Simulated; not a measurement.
**Molecular dynamics, with input and output: Si2H3OF3 (part 1 of 3)**

System: Si2H3OF3.
Method: RKS PBE0/6-31G.

It belongs to a series of runs on one base structure; here: dynamics from the start. Figures and captions count atoms from 1; the log counts them from 0 in places.

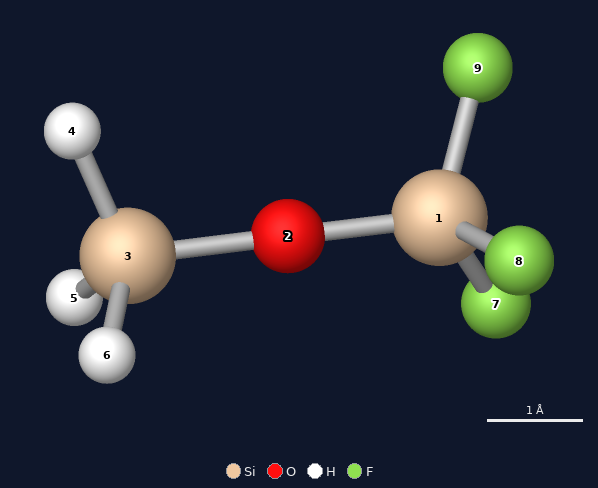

**Figure 1.** The starting structure (ball-and-stick view, seen at a tilt; atoms are numbered from 1 in the order of the input). Bond lengths as drawn: F–Si 1.66 Å, H–Si 1.50 Å and O–Si 1.62 to 1.71 Å.

Results in brief

- outcome: finished
- mean temperature over the second half: 826 K
- trajectory: 250 steps, 125 fs
- ensemble: nve
- temperature in the input: 1500.0 K
- time step: 0.5 fs
- potential energy (last step): −25984.9878 eV
- mean-field energy (last step): −25984.9878 eV
- largest force (length of the vector) (last step): 1.605 eV/Å
- hardware: 1 thread of Arm Neoverse V1, 24 GiB of memory available, shared host
- wall time: 17 min
- peak memory: 0.15 GiB

Remarks

So short a trajectory is not equilibrated.

Input file
```yaml
crystal:
  periodic: [false, false, false]
  atoms:
    - { symbol: Si, position_ang: [-0.016503, -0.011227, -0.153445] }
    - { symbol: O, position_ang: [-0.719325, -0.222799, 1.288337] }
    - { symbol: Si, position_ang: [-1.457357, -0.44463, 2.814177] }
    - { symbol: H, position_ang: [-2.649728, -1.330733, 2.625529] }
    - { symbol: H, position_ang: [-0.452905, -1.082909, 3.723044] }
    - { symbol: H, position_ang: [-1.865782, 0.901415, 3.327583] }
    - { symbol: F, position_ang: [1.635012, 0.069928, -0.033221] }
    - { symbol: F, position_ang: [-0.513601, 1.389761, -0.88709] }
    - { symbol: F, position_ang: [-0.361211, -1.249506, -1.200412] }
basis:
  gaussian: { orbitals: "6-31G" }
hamiltonian:
  xc: pbe0
md:
  timestep: 0.5
  n_steps: 250
  ensemble: nve
  temperature: 1500.0
  initial_velocities: maxwell_boltzmann
  seed: 201628
```

Launched with:
```bash
dft run input.yaml --threads 1 --pin off --max-ram 2048MiB --backend cpu --events-out ev --progress --plain --runs-dir out
```

Output
```
Engine: dft, aarch64-unknown-linux-gnu
Functional definition: PBE0
  parameter a = 0.25
  parameter kappa = 0.804
  parameter beta = 0.06672455060314922
  exchange = (1 - a)*pbe_x(kappa = kappa, mu = beta*pi^2/3) + a*exact_x
  correlation = pbe_c(beta = beta)
763 factors; integrals over basis functions are off by at most 1.6e-4 eV
mean field evaluation 1: about -25978.6260 eV, gradient 6.4e1 eV
mean field evaluation 2: about -25971.0018 eV, gradient 9.3e1 eV
mean field evaluation 4: about -25985.4471 eV, gradient 2.9e0 eV
mean field evaluation 8: about -25985.5284 eV, gradient 4.7e-2 eV
mean field -25985.52841725 eV, -954.9505557102 hartree, gradient 3.4e-6 eV, S^2 0.000000; 0 other end points of the search recorded, 0 dependent functions left out
the calculation of the forces begins
reference -25985.52844968 eV, -954.9505569021 hartree; 33, 33 occupied and 35, 35 virtual orbitals, 763 factors
md step     0: t =     0.00 fs  T =  1500.0 K  F+E_penalty+E_count = -25985.52841725 eV  E_kin = 1.357230 eV  conserved = -25984.17118726 eV  (25 SCF iters)
these checks for a lower state are left out or cut short: starts, cluster_reference, orbital_swaps, neighbouring_geometries, increment
763 factors; integrals over basis functions are off by at most 1.6e-4 eV
mean field evaluation 16: about -25985.4474 eV, gradient 7.8e-1 eV
mean field -25985.51891114 eV, -954.9502063672 hartree, gradient 2.6e-5 eV, S^2 0.000000; 0 other end points of the search recorded, 0 dependent functions left out
the calculation of the forces begins
reference -25985.51894361 eV, -954.9502075604 hartree; 33, 33 occupied and 35, 35 virtual orbitals, 763 factors
md step     1: t =     0.50 fs  T =  1489.5 K  F+E_penalty+E_count = -25985.51891114 eV  E_kin = 1.347764 eV  conserved = -25984.17114723 eV  (28 SCF iters)
[... from here on the SCF iterations and repeated set-up lines of each step are left out, up to the last step ...]
md step     2: t =     1.00 fs  T =  1458.8 K  F+E_penalty+E_count = -25985.49092903 eV  E_kin = 1.319927 eV  conserved = -25984.17100212 eV  (28 SCF iters)
md step     3: t =     1.50 fs  T =  1410.3 K  F+E_penalty+E_count = -25985.44682899 eV  E_kin = 1.276053 eV  conserved = -25984.17077621 eV  (28 SCF iters)
md step     4: t =     2.00 fs  T =  1348.0 K  F+E_penalty+E_count = -25985.39024108 eV  E_kin = 1.219736 eV  conserved = -25984.17050504 eV  (29 SCF iters)
md step     5: t =     2.50 fs  T =  1276.8 K  F+E_penalty+E_count = -25985.32550867 eV  E_kin = 1.155281 eV  conserved = -25984.17022719 eV  (29 SCF iters)
md step     6: t =     3.00 fs  T =  1201.5 K  F+E_penalty+E_count = -25985.25708069 eV  E_kin = 1.087102 eV  conserved = -25984.16997850 eV  (29 SCF iters)
md step     7: t =     3.50 fs  T =  1126.4 K  F+E_penalty+E_count = -25985.18896586 eV  E_kin = 1.019184 eV  conserved = -25984.16978217 eV  (23 SCF iters)
md step     8: t =     4.00 fs  T =  1055.1 K  F+E_penalty+E_count = -25985.12435331 eV  E_kin = 0.954704 eV  conserved = -25984.16964928 eV  (23 SCF iters)
md step     9: t =     4.50 fs  T =   990.1 K  F+E_penalty+E_count = -25985.06543154 eV  E_kin = 0.895853 eV  conserved = -25984.16957824 eV  (24 SCF iters)
md step    10: t =     5.00 fs  T =   932.6 K  F+E_penalty+E_count = -25985.01340006 eV  E_kin = 0.843841 eV  conserved = -25984.16955918 eV  (24 SCF iters)
md step    11: t =     5.50 fs  T =   883.1 K  F+E_penalty+E_count = -25984.96861261 eV  E_kin = 0.799034 eV  conserved = -25984.16957903 eV  (23 SCF iters)
md step    12: t =     6.00 fs  T =   841.2 K  F+E_penalty+E_count = -25984.93077861 eV  E_kin = 0.761153 eV  conserved = -25984.16962576 eV  (23 SCF iters)
md step    13: t =     6.50 fs  T =   806.2 K  F+E_penalty+E_count = -25984.89916040 eV  E_kin = 0.729472 eV  conserved = -25984.16968881 eV  (24 SCF iters)
md step    14: t =     7.00 fs  T =   776.9 K  F+E_penalty+E_count = -25984.87274279 eV  E_kin = 0.702982 eV  conserved = -25984.16976067 eV  (23 SCF iters)
md step    15: t =     7.50 fs  T =   752.1 K  F+E_penalty+E_count = -25984.85037127 eV  E_kin = 0.680538 eV  conserved = -25984.16983356 eV  (23 SCF iters)
md step    16: t =     8.00 fs  T =   730.5 K  F+E_penalty+E_count = -25984.83088723 eV  E_kin = 0.660989 eV  conserved = -25984.16989812 eV  (31 SCF iters)
md step    17: t =     8.50 fs  T =   711.0 K  F+E_penalty+E_count = -25984.81328241 eV  E_kin = 0.643339 eV  conserved = -25984.16994389 eV  (30 SCF iters)
md step    18: t =     9.00 fs  T =   692.9 K  F+E_penalty+E_count = -25984.79687584 eV  E_kin = 0.626918 eV  conserved = -25984.16995809 eV  (30 SCF iters)
md step    19: t =     9.50 fs  T =   675.9 K  F+E_penalty+E_count = -25984.78150286 eV  E_kin = 0.611573 eV  conserved = -25984.16993026 eV  (28 SCF iters)
md step    20: t =    10.00 fs  T =   660.7 K  F+E_penalty+E_count = -25984.76766999 eV  E_kin = 0.597814 eV  conserved = -25984.16985644 eV  (32 SCF iters)
md step    21: t =    10.50 fs  T =   648.6 K  F+E_penalty+E_count = -25984.75661742 eV  E_kin = 0.586877 eV  conserved = -25984.16974005 eV  (32 SCF iters)
md step    22: t =    11.00 fs  T =   641.7 K  F+E_penalty+E_count = -25984.75024300 eV  E_kin = 0.580646 eV  conserved = -25984.16959723 eV  (25 SCF iters)
md step    23: t =    11.50 fs  T =   642.5 K  F+E_penalty+E_count = -25984.75084160 eV  E_kin = 0.581385 eV  conserved = -25984.16945656 eV  (25 SCF iters)
md step    24: t =    12.00 fs  T =   653.5 K  F+E_penalty+E_count = -25984.76065689 eV  E_kin = 0.591301 eV  conserved = -25984.16935603 eV  (25 SCF iters)
md step    25: t =    12.50 fs  T =   676.3 K  F+E_penalty+E_count = -25984.78128660 eV  E_kin = 0.611949 eV  conserved = -25984.16933725 eV  (25 SCF iters)
md step    26: t =    13.00 fs  T =   711.3 K  F+E_penalty+E_count = -25984.81304660 eV  E_kin = 0.643614 eV  conserved = -25984.16943298 eV  (25 SCF iters)
md step    27: t =    13.50 fs  T =   756.9 K  F+E_penalty+E_count = -25984.85448232 eV  E_kin = 0.684831 eV  conserved = -25984.16965168 eV  (32 SCF iters)
md step    28: t =    14.00 fs  T =   809.3 K  F+E_penalty+E_count = -25984.90225245 eV  E_kin = 0.732284 eV  conserved = -25984.16996827 eV  (33 SCF iters)
md step    29: t =    14.50 fs  T =   863.4 K  F+E_penalty+E_count = -25984.95152925 eV  E_kin = 0.781205 eV  conserved = -25984.17032465 eV  (32 SCF iters)
md step    30: t =    15.00 fs  T =   913.1 K  F+E_penalty+E_count = -25984.99688212 eV  E_kin = 0.826235 eV  conserved = -25984.17064729 eV  (31 SCF iters)
md step    31: t =    15.50 fs  T =   953.3 K  F+E_penalty+E_count = -25985.03339141 eV  E_kin = 0.862520 eV  conserved = -25984.17087153 eV  (30 SCF iters)
md step    32: t =    16.00 fs  T =   979.9 K  F+E_penalty+E_count = -25985.05763421 eV  E_kin = 0.886673 eV  conserved = -25984.17096080 eV  (31 SCF iters)
md step    33: t =    16.50 fs  T =   991.7 K  F+E_penalty+E_count = -25985.06824709 eV  E_kin = 0.897332 eV  conserved = -25984.17091546 eV  (30 SCF iters)
md step    34: t =    17.00 fs  T =   989.3 K  F+E_penalty+E_count = -25985.06594328 eV  E_kin = 0.895179 eV  conserved = -25984.17076437 eV  (31 SCF iters)
md step    35: t =    17.50 fs  T =   975.3 K  F+E_penalty+E_count = -25985.05307100 eV  E_kin = 0.882515 eV  conserved = -25984.17055636 eV  (32 SCF iters)
md step    36: t =    18.00 fs  T =   953.3 K  F+E_penalty+E_count = -25985.03289086 eV  E_kin = 0.862552 eV  conserved = -25984.17033876 eV  (32 SCF iters)
md step    37: t =    18.50 fs  T =   926.9 K  F+E_penalty+E_count = -25985.00882771 eV  E_kin = 0.838677 eV  conserved = -25984.17015069 eV  (31 SCF iters)
md step    38: t =    19.00 fs  T =   899.5 K  F+E_penalty+E_count = -25984.98386587 eV  E_kin = 0.813851 eV  conserved = -25984.17001445 eV  (28 SCF iters)
md step    39: t =    19.50 fs  T =   873.4 K  F+E_penalty+E_count = -25984.96019744 eV  E_kin = 0.790262 eV  conserved = -25984.16993495 eV  (32 SCF iters)
md step    40: t =    20.00 fs  T =   850.1 K  F+E_penalty+E_count = -25984.93912674 eV  E_kin = 0.769222 eV  conserved = -25984.16990517 eV  (25 SCF iters)
md step    41: t =    20.50 fs  T =   830.3 K  F+E_penalty+E_count = -25984.92115808 eV  E_kin = 0.751245 eV  conserved = -25984.16991342 eV  (25 SCF iters)
md step    42: t =    21.00 fs  T =   813.7 K  F+E_penalty+E_count = -25984.90616554 eV  E_kin = 0.736217 eV  conserved = -25984.16994888 eV  (24 SCF iters)
md step    43: t =    21.50 fs  T =   799.7 K  F+E_penalty+E_count = -25984.89355842 eV  E_kin = 0.723554 eV  conserved = -25984.17000434 eV  (25 SCF iters)
md step    44: t =    22.00 fs  T =   787.3 K  F+E_penalty+E_count = -25984.88239807 eV  E_kin = 0.712321 eV  conserved = -25984.17007685 eV  (25 SCF iters)
md step    45: t =    22.50 fs  T =   775.1 K  F+E_penalty+E_count = -25984.87146395 eV  E_kin = 0.701300 eV  conserved = -25984.17016367 eV  (25 SCF iters)
md step    46: t =    23.00 fs  T =   761.5 K  F+E_penalty+E_count = -25984.85930933 eV  E_kin = 0.689050 eV  conserved = -25984.17025959 eV  (25 SCF iters)
md step    47: t =    23.50 fs  T =   744.9 K  F+E_penalty+E_count = -25984.84435476 eV  E_kin = 0.673999 eV  conserved = -25984.17035544 eV  (24 SCF iters)
md step    48: t =    24.00 fs  T =   723.5 K  F+E_penalty+E_count = -25984.82505728 eV  E_kin = 0.654623 eV  conserved = -25984.17043412 eV  (23 SCF iters)
md step    49: t =    24.50 fs  T =   696.0 K  F+E_penalty+E_count = -25984.80018238 eV  E_kin = 0.629710 eV  conserved = -25984.17047245 eV  (24 SCF iters)
md step    50: t =    25.00 fs  T =   661.7 K  F+E_penalty+E_count = -25984.76915991 eV  E_kin = 0.598714 eV  conserved = -25984.17044639 eV  (31 SCF iters)
md step    51: t =    25.50 fs  T =   621.3 K  F+E_penalty+E_count = -25984.73246212 eV  E_kin = 0.562126 eV  conserved = -25984.17033632 eV  (31 SCF iters)
md step    52: t =    26.00 fs  T =   576.7 K  F+E_penalty+E_count = -25984.69190266 eV  E_kin = 0.521769 eV  conserved = -25984.17013414 eV  (24 SCF iters)
md step    53: t =    26.50 fs  T =   531.5 K  F+E_penalty+E_count = -25984.65072913 eV  E_kin = 0.480875 eV  conserved = -25984.16985453 eV  (24 SCF iters)
md step    54: t =    27.00 fs  T =   490.5 K  F+E_penalty+E_count = -25984.61338072 eV  E_kin = 0.443845 eV  conserved = -25984.16953542 eV  (24 SCF iters)
md step    55: t =    27.50 fs  T =   459.4 K  F+E_penalty+E_count = -25984.58487170 eV  E_kin = 0.415634 eV  conserved = -25984.16923767 eV  (24 SCF iters)
md step    56: t =    28.00 fs  T =   443.0 K  F+E_penalty+E_count = -25984.56984834 eV  E_kin = 0.400818 eV  conserved = -25984.16902992 eV  (23 SCF iters)
md step    57: t =    28.50 fs  T =   444.9 K  F+E_penalty+E_count = -25984.57152517 eV  E_kin = 0.402556 eV  conserved = -25984.16896895 eV  (23 SCF iters)
md step    58: t =    29.00 fs  T =   466.1 K  F+E_penalty+E_count = -25984.59080858 eV  E_kin = 0.421728 eV  conserved = -25984.16908097 eV  (25 SCF iters)
md step    59: t =    29.50 fs  T =   504.6 K  F+E_penalty+E_count = -25984.62592103 eV  E_kin = 0.456577 eV  conserved = -25984.16934436 eV  (24 SCF iters)
md step    60: t =    30.00 fs  T =   556.0 K  F+E_penalty+E_count = -25984.67273206 eV  E_kin = 0.503037 eV  conserved = -25984.16969535 eV  (23 SCF iters)
md step    61: t =    30.50 fs  T =   614.1 K  F+E_penalty+E_count = -25984.72572906 eV  E_kin = 0.555679 eV  conserved = -25984.17004977 eV  (29 SCF iters)
md step    62: t =    31.00 fs  T =   673.0 K  F+E_penalty+E_count = -25984.77930761 eV  E_kin = 0.608977 eV  conserved = -25984.17033064 eV  (31 SCF iters)
md step    63: t =    31.50 fs  T =   727.7 K  F+E_penalty+E_count = -25984.82894546 eV  E_kin = 0.658450 eV  conserved = -25984.17049562 eV  (32 SCF iters)
md step    64: t =    32.00 fs  T =   775.1 K  F+E_penalty+E_count = -25984.87188687 eV  E_kin = 0.701345 eV  conserved = -25984.17054192 eV  (31 SCF iters)
md step    65: t =    32.50 fs  T =   814.2 K  F+E_penalty+E_count = -25984.90722116 eV  E_kin = 0.736722 eV  conserved = -25984.17049890 eV  (31 SCF iters)
md step    66: t =    33.00 fs  T =   845.5 K  F+E_penalty+E_count = -25984.93546873 eV  E_kin = 0.765060 eV  conserved = -25984.17040884 eV  (33 SCF iters)
md step    67: t =    33.50 fs  T =   870.5 K  F+E_penalty+E_count = -25984.95794607 eV  E_kin = 0.787635 eV  conserved = -25984.17031091 eV  (32 SCF iters)
md step    68: t =    34.00 fs  T =   890.7 K  F+E_penalty+E_count = -25984.97617318 eV  E_kin = 0.805944 eV  conserved = -25984.17022887 eV  (30 SCF iters)
md step    69: t =    34.50 fs  T =   907.7 K  F+E_penalty+E_count = -25984.99149405 eV  E_kin = 0.821324 eV  conserved = -25984.17017039 eV  (25 SCF iters)
md step    70: t =    35.00 fs  T =   922.6 K  F+E_penalty+E_count = -25985.00493509 eV  E_kin = 0.834802 eV  conserved = -25984.17013305 eV  (25 SCF iters)
md step    71: t =    35.50 fs  T =   936.2 K  F+E_penalty+E_count = -25985.01722351 eV  E_kin = 0.847114 eV  conserved = -25984.17010966 eV  (25 SCF iters)
md step    72: t =    36.00 fs  T =   949.1 K  F+E_penalty+E_count = -25985.02886444 eV  E_kin = 0.858769 eV  conserved = -25984.17009562 eV  (32 SCF iters)
md step    73: t =    36.50 fs  T =   961.6 K  F+E_penalty+E_count = -25985.04018915 eV  E_kin = 0.870098 eV  conserved = -25984.17009159 eV  (32 SCF iters)
md step    74: t =    37.00 fs  T =   973.9 K  F+E_penalty+E_count = -25985.05134380 eV  E_kin = 0.881242 eV  conserved = -25984.17010134 eV  (32 SCF iters)
md step    75: t =    37.50 fs  T =   985.9 K  F+E_penalty+E_count = -25985.06223640 eV  E_kin = 0.892107 eV  conserved = -25984.17012948 eV  (32 SCF iters)
md step    76: t =    38.00 fs  T =   997.2 K  F+E_penalty+E_count = -25985.07247676 eV  E_kin = 0.902300 eV  conserved = -25984.17017692 eV  (32 SCF iters)
md step    77: t =    38.50 fs  T =  1007.0 K  F+E_penalty+E_count = -25985.08135761 eV  E_kin = 0.911116 eV  conserved = -25984.17024117 eV  (32 SCF iters)
md step    78: t =    39.00 fs  T =  1014.1 K  F+E_penalty+E_count = -25985.08789923 eV  E_kin = 0.917584 eV  conserved = -25984.17031506 eV  (32 SCF iters)
md step    79: t =    39.50 fs  T =  1017.4 K  F+E_penalty+E_count = -25985.09096999 eV  E_kin = 0.920582 eV  conserved = -25984.17038785 eV  (32 SCF iters)
md step    80: t =    40.00 fs  T =  1015.7 K  F+E_penalty+E_count = -25985.08946527 eV  E_kin = 0.919020 eV  conserved = -25984.17044538 eV  (27 SCF iters)
md step    81: t =    40.50 fs  T =  1008.0 K  F+E_penalty+E_count = -25985.08251861 eV  E_kin = 0.912043 eV  conserved = -25984.17047532 eV  (32 SCF iters)
md step    82: t =    41.00 fs  T =   993.8 K  F+E_penalty+E_count = -25985.06969555 eV  E_kin = 0.899228 eV  conserved = -25984.17046764 eV  (32 SCF iters)
md step    83: t =    41.50 fs  T =   973.4 K  F+E_penalty+E_count = -25985.05113865 eV  E_kin = 0.880721 eV  conserved = -25984.17041745 eV  (30 SCF iters)
md step    84: t =    42.00 fs  T =   947.5 K  F+E_penalty+E_count = -25985.02763696 eV  E_kin = 0.857311 eV  conserved = -25984.17032575 eV  (31 SCF iters)
md step    85: t =    42.50 fs  T =   917.8 K  F+E_penalty+E_count = -25985.00061601 eV  E_kin = 0.830419 eV  conserved = -25984.17019661 eV  (30 SCF iters)
md step    86: t =    43.00 fs  T =   886.4 K  F+E_penalty+E_count = -25984.97205772 eV  E_kin = 0.802016 eV  conserved = -25984.17004190 eV  (30 SCF iters)
md step    87: t =    43.50 fs  T =   855.9 K  F+E_penalty+E_count = -25984.94431588 eV  E_kin = 0.774435 eV  conserved = -25984.16988082 eV  (31 SCF iters)
md step    88: t =    44.00 fs  T =   829.0 K  F+E_penalty+E_count = -25984.91981123 eV  E_kin = 0.750069 eV  conserved = -25984.16974221 eV  (30 SCF iters)
md step    89: t =    44.50 fs  T =   807.8 K  F+E_penalty+E_count = -25984.90060326 eV  E_kin = 0.730947 eV  conserved = -25984.16965674 eV  (31 SCF iters)
md step    90: t =    45.00 fs  T =   793.9 K  F+E_penalty+E_count = -25984.88793974 eV  E_kin = 0.718295 eV  conserved = -25984.16964468 eV  (30 SCF iters)
md step    91: t =    45.50 fs  T =   787.2 K  F+E_penalty+E_count = -25984.88197124 eV  E_kin = 0.712268 eV  conserved = -25984.16970285 eV  (30 SCF iters)
md step    92: t =    46.00 fs  T =   786.9 K  F+E_penalty+E_count = -25984.88181153 eV  E_kin = 0.712011 eV  conserved = -25984.16980063 eV  (31 SCF iters)
md step    93: t =    46.50 fs  T =   791.4 K  F+E_penalty+E_count = -25984.88597481 eV  E_kin = 0.716078 eV  conserved = -25984.16989652 eV  (30 SCF iters)
md step    94: t =    47.00 fs  T =   799.1 K  F+E_penalty+E_count = -25984.89298829 eV  E_kin = 0.723031 eV  conserved = -25984.16995726 eV  (30 SCF iters)
md step    95: t =    47.50 fs  T =   808.9 K  F+E_penalty+E_count = -25984.90188721 eV  E_kin = 0.731916 eV  conserved = -25984.16997169 eV  (32 SCF iters)
md step    96: t =    48.00 fs  T =   820.5 K  F+E_penalty+E_count = -25984.91237963 eV  E_kin = 0.742426 eV  conserved = -25984.16995320 eV  (31 SCF iters)
md step    97: t =    48.50 fs  T =   834.1 K  F+E_penalty+E_count = -25984.92466674 eV  E_kin = 0.754741 eV  conserved = -25984.16992617 eV  (32 SCF iters)
md step    98: t =    49.00 fs  T =   850.1 K  F+E_penalty+E_count = -25984.93909551 eV  E_kin = 0.769186 eV  conserved = -25984.16990997 eV  (28 SCF iters)
md step    99: t =    49.50 fs  T =   868.6 K  F+E_penalty+E_count = -25984.95586560 eV  E_kin = 0.785953 eV  conserved = -25984.16991249 eV  (30 SCF iters)
md step   100: t =    50.00 fs  T =   889.7 K  F+E_penalty+E_count = -25984.97491578 eV  E_kin = 0.804988 eV  conserved = -25984.16992731 eV  (30 SCF iters)
md step   101: t =    50.50 fs  T =   913.0 K  F+E_penalty+E_count = -25984.99599955 eV  E_kin = 0.826056 eV  conserved = -25984.16994347 eV  (30 SCF iters)
```
